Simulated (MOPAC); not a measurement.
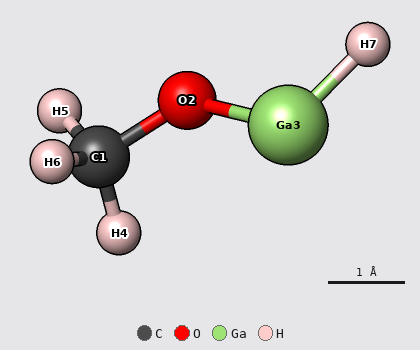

**Figure 1.** The input geometry (ball-and-stick view, seen at a tilt; atoms are numbered from 1 in the order of the input). Sticks mark near contacts. Bond lengths as drawn: C–H 1.11 to 1.12 Å, C–O 1.41 Å, Ga–H 1.50 Å and Ga–O 1.78 Å.

## Single-point calculation, with input and output: CH₄GaO

System: CH₄GaO, multiplicity 2.
Method: PM6-D3H4X, ROHF, dispersion D3H4X (MOPAC 23.2.5).

The geometry was optimised with PM6-D3H4X.

The input (ch4gao.mop)
```
PM6-D3H4X DOUBLET RHF 1SCF AUX(PRECISION=9) THREADS=1
CH4GaO energy
C[O][GaH]
C     -0.595451 1     0.844202 1    -0.078969 1
O      0.518228 1     0.010941 1     0.177664 1
Ga     0.758876 1    -1.716743 1    -0.196247 1
H     -0.770370 1     0.916748 1    -1.175042 1
H     -0.267651 1     1.828266 1     0.339386 1
H     -1.488967 1     0.460605 1     0.461079 1
H      2.105317 1    -2.204065 1     0.258149 1
```

Run on 1 thread of Arm Neoverse N1, 90 GiB of memory available, shared host.

Run as:
```bash
mopac ch4gao.mop
```

The program's output
```
MOPAC v23.2.5
PM6-D3H4X CALCULATION RESULTS

 *  PM6-D3H4   - CORRECT DISPERSION AND HYDROGEN BOND TERMS USING THE D3H4 METHOD
 *  DOUBLET    - SPIN STATE DEFINED AS A DOUBLET
 *  RHF        - RESTRICTED HARTREE-FOCK CALCULATION
 *  1SCF       - DO 1 SCF AND THEN STOP
 *  THREADS=1  - MULTI-THREADING NOT USED
 *  AUX        - OUTPUT AUXILIARY INFORMATION
PM6-D3H4X DOUBLET RHF 1SCF AUX(PRECISION=9) THREADS=1
 CH4GaO energy
 C[O][GaH]
   ATOM   CHEMICAL          X               Y               Z
  NUMBER   SYMBOL      (ANGSTROMS)     (ANGSTROMS)     (ANGSTROMS)

     1       C         -0.59545100  *   0.84420200  *  -0.07896900  *
     2       O          0.51822800  *   0.01094100  *   0.17766400  *
     3      Ga          0.75887600  *  -1.71674300  *  -0.19624700  *
     4       H         -0.77037000  *   0.91674800  *  -1.17504200  *
     5       H         -0.26765100  *   1.82826600  *   0.33938600  *
     6       H         -1.48896700  *   0.46060500  *   0.46107900  *
     7       H          2.10531700  *  -2.20406500  *   0.25814900  *

          CARTESIAN COORDINATES

    NO.       ATOM           X           Y           Z

     1         C         -0.5955      0.8442     -0.0790
     2         O          0.5182      0.0109      0.1777
     3        Ga          0.7589     -1.7167     -0.1962
     4         H         -0.7704      0.9167     -1.1750
     5         H         -0.2677      1.8283      0.3394
     6         H         -1.4890      0.4606      0.4611
     7         H          2.1053     -2.2041      0.2581

           Empirical Formula: C H4 O Ga  =     7 atoms

      MOLECULAR POINT GROUP   :   Cs

 DOUBLET STATE CALCULATION

      THERE ARE    8 DOUBLY FILLED LEVELS

      RHF CALCULATION, NO. OF DOUBLY OCCUPIED LEVELS = 8

                       NO. OF SINGLY OCCUPIED LEVELS =    1

 -------------------------------------------------------------------------------
 PM6-D3H4X DOUBLET RHF 1SCF AUX(PRECISION=9) THREADS=1
 CH4GaO energy
 C[O][GaH]

     1SCF WAS SPECIFIED, SO BFGS WAS NOT USED
     SCF FIELD WAS ACHIEVED

                              PM6-D3H4X CALCULATION

          FINAL HEAT OF FORMATION =        -11.10251 KCAL/MOL =     -46.45288 KJ/MOL

          COSMO AREA              =         98.20 SQUARE ANGSTROMS
          COSMO VOLUME            =         81.01 CUBIC ANGSTROMS

          IONIZATION POTENTIAL    =          8.730210 EV          STATE:   1 DOUBLET A'
          HOMO (SOMO) LUMO (EV)   =      -10.912 ( -4.950)  0.164
          NO. OF FILLED LEVELS    =          8
          AND NO. OF OPEN LEVELS  =          1
          MOLECULAR WEIGHT        =        101.7770         POINT GROUP:  Cs

          MOLECULAR DIMENSIONS (Angstroms)

            Atom       Atom       Distance
            H     7    H     5     4.67945
            H     4    H     6     1.84427
            H     4    H     7     1.48878

          SCF CALCULATIONS        =          1

          WALL-CLOCK TIME         =      0.016 SECONDS
          COMPUTATION TIME        =      0.016 SECONDS

   ATOM   CHEMICAL          X               Y               Z
  NUMBER   SYMBOL      (ANGSTROMS)     (ANGSTROMS)     (ANGSTROMS)

     1       C         -0.59545100  *   0.84420200  *  -0.07896900  *
     2       O          0.51822800  *   0.01094100  *   0.17766400  *
     3      Ga          0.75887600  *  -1.71674300  *  -0.19624700  *
     4       H         -0.77037000  *   0.91674800  *  -1.17504200  *
     5       H         -0.26765100  *   1.82826600  *   0.33938600  *
     6       H         -1.48896700  *   0.46060500  *   0.46107900  *
     7       H          2.10531700  *  -2.20406500  *   0.25814900  *

                             CARTESIAN COORDINATES

   1    C       -0.595451000     0.844202000    -0.078969000
   2    O        0.518228000     0.010941000     0.177664000
   3   Ga        0.758876000    -1.716743000    -0.196247000
   4    H       -0.770370000     0.916748000    -1.175042000
   5    H       -0.267651000     1.828266000     0.339386000
   6    H       -1.488967000     0.460605000     0.461079000
   7    H        2.105317000    -2.204065000     0.258149000

           Empirical Formula: C H4 O Ga  =     7 atoms

      MOLECULAR POINT GROUP   :   Cs

                  EIGENVALUES
 -28.89449 -24.20365 -18.30296 -15.51059 -15.45301 -14.54668 -11.57084 -10.91247
  -4.94961   0.16418   1.47688   4.02332   4.31689   5.32910   5.35478   5.68171

              NET ATOMIC CHARGES AND DIPOLE CONTRIBUTIONS

  ATOM NO.   TYPE          CHARGE      No. of ELECS.   s-Pop       p-Pop
    1          C          -0.130221        4.1302     1.10136     3.02886
    2          O          -0.480598        6.4806     1.77366     4.70694
    3         Ga           0.089003        2.9110     1.49858     1.41242
    4          H           0.129718        0.8703     0.87028
    5          H           0.146469        0.8535     0.85353
    6          H           0.129711        0.8703     0.87029
    7          H           0.115917        0.8841     0.88408
 DIPOLE           X         Y         Z       TOTAL
 POINT-CHG.    -0.923    -0.370    -0.507     1.116
 HYBRID         0.380     0.622     0.339     0.804
 SUM           -0.544     0.252    -0.168     0.622

          ATOMIC ORBITAL ELECTRON POPULATIONS

     Atom    s        px        py        pz
    1  C   1.10136   0.92124   0.98823   1.11939
    2  O   1.77366   1.48934   1.43927   1.77833
    3 Ga   1.49858   0.70329   0.44733   0.26180
    4  H   0.87028
    5  H   0.85353
    6  H   0.87029
    7  H   0.88408

 *                    *
 * JOB ENDED NORMALLY *
 *                    *

 TOTAL JOB TIME:             0.02 SECONDS

 == MOPAC DONE ==
```

Results in brief

```tsv
quantity	value
outcome	converged
heat of formation	−11.10 kcal/mol
basis functions	16
dipole moment	0.62 D
peak memory	0.089 GiB
```

Remarks

MOPAC's energies along a path are heats of formation.
